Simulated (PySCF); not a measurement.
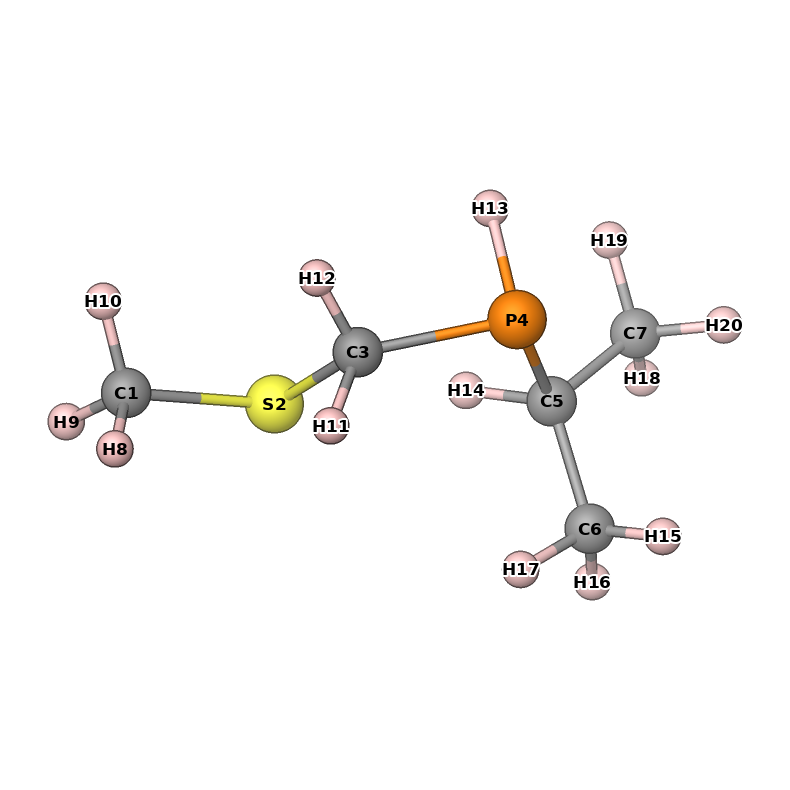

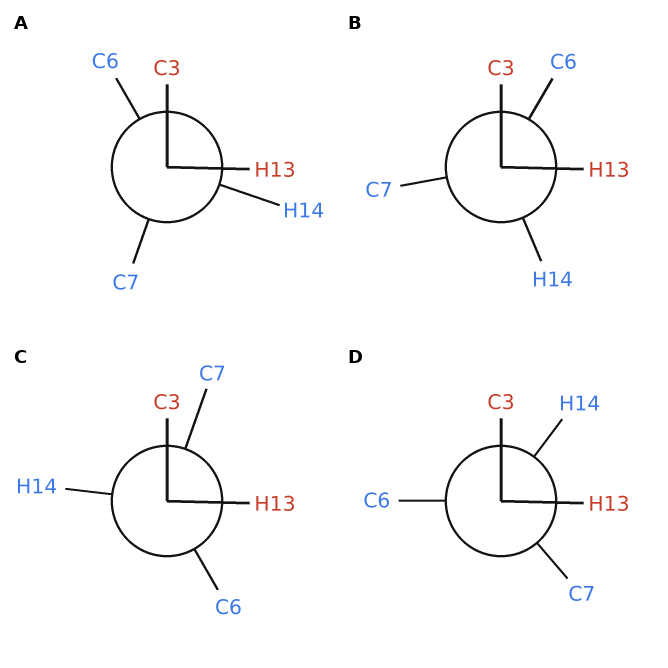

Distant atoms are faded towards the background colour. Bonds that would overlap in a projection are set slightly apart. Geometry: a frame of a GFN2-xTB molecular-dynamics simulation, not a minimum.

Question: Which Newman projection shows the view along P4–C5, with P4 in front?

Answer: D. The torsion angle C3–P4–C5–C6 is −90°, about perpendicular.

The PBE0/pcSseg-1 NMR shielding run behind this (20 atoms in its input) took 87 s of wall time on one thread (processor not recorded).
